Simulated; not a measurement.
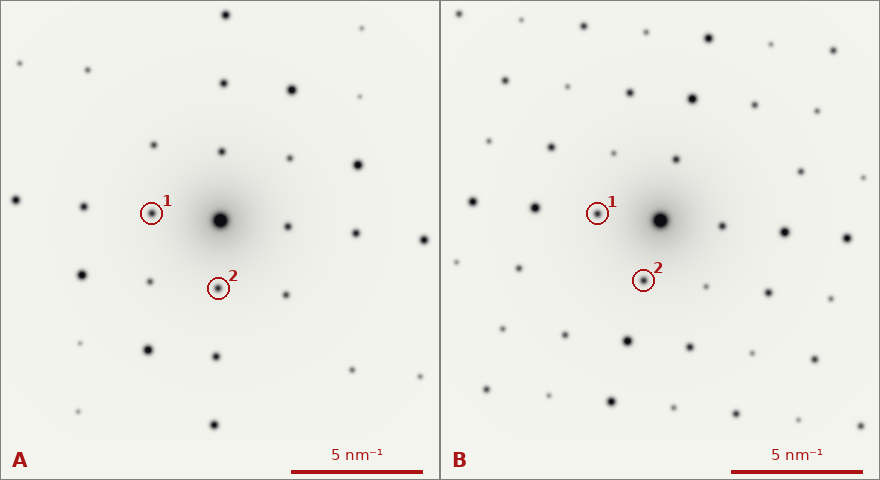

Kinematic electron diffraction patterns (120 kV, B = 0.5 Å², same scale) along [111] of the run's own cell, for the start and the end of one relaxation of Al2Rh3 with DFT, PAW plane waves, r2scan. k mesh 5×5×5. The start is a generated model structure, and the relaxation ends in the nearest stationary point of its symmetry, not necessarily the ground state. Spot 1 is -1 0 1 and spot 2 is 0 -1 1 in both.

Start structure:

```
CELL_PARAMETERS angstrom
2.60524 4.51241 0.00000
-2.60524 4.51241 0.00000
0.00000 -3.00827 4.74079
ATOMIC_POSITIONS crystal
Al 0.35216 0.35216 0.05648
Al 0.14784 0.14784 0.44352
Al 0.64784 0.64784 0.94352
Al 0.85216 0.85216 0.55648
Rh 0.55624 0.94376 0.75000
Rh 0.25000 0.55624 0.75000
Rh 0.94376 0.25000 0.75000
Rh 0.44376 0.05624 0.25000
Rh 0.75000 0.44376 0.25000
Rh 0.05624 0.75000 0.25000
```

Question: Which pattern belongs to the start structure, and which to the relaxed one?

Answer: A is the start: its cell gives d(1) = 3.810 Å, d(2) = 3.810 Å and an angle of 94.0°. B is the relaxed structure, with d(1) = 4.154 Å (+9.0 %), d(2) = 4.154 Å (+9.0 %) and 80.6°.

Question: Name reflections whose intensity changes strongly on relaxation.

Answer: 1 1 -2 fades out of sight; 1 -2 1 comes into sight; 1 2 -3 goes from 100 to 13 % of the strongest spot; 1 -1 0 goes from 16 to 3.3 % of the strongest spot; 0 2 -2 goes from 39 to 100 % of the strongest spot.

Question: What did the relaxation do to the structure and the energy?

Answer: The volume changed by +33.5 % to 14.88 Å³ an atom; with the mean shift removed, the atoms moved by up to 0.53 Å relative to the cell; the space group stayed R-3c (No. 167); the free energy fell by 1800 meV an atom. Relaxed cell: a = 6.423 Å, b = 6.423 Å, c = 5.577 Å, α = 125.16°, β = 125.16°, γ = 60.00°.

Timing: the run behind this (10 atoms in its input) took 8.1 min of wall time on 2 threads of Arm Neoverse N1, with a peak memory of 1 GiB. The command was `dft run input.yaml --threads 2 --pin off --max-ram 2560MiB --backend cpu --events-out ev --progress --plain --runs-dir out`. The host was shared, and the program was a development build.
